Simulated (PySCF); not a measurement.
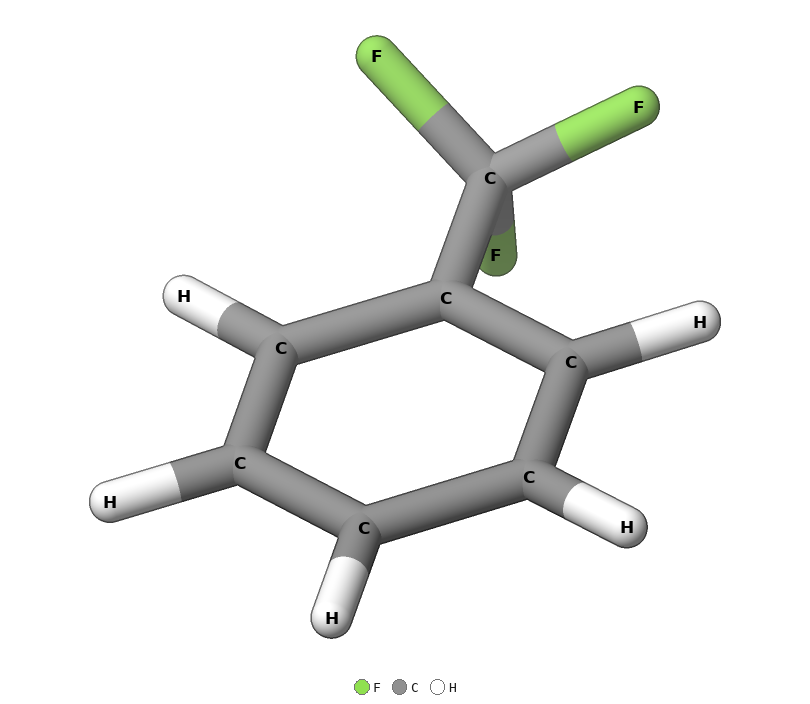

Stick drawing of a structure.

Computed geometry: PBE0-D3(BJ)/def2-SVP optimisation. No frequency run is at hand to confirm it as a minimum.

Description:

The molecule is C7H5F3. As SMILES it reads `FC(F)(F)c1ccccc1`. Independent rings (smallest set): 1 of 6 members, 1 of them aromatic. Among its groups: C–F bond. Coordination: 1 C tetrahedral; 6 C trigonal planar.

Timing: the PBE0-D3(BJ)/def2-SVP geometry optimisation behind this (15 atoms in its input) took 2.8 min of wall time on one thread (processor not recorded).
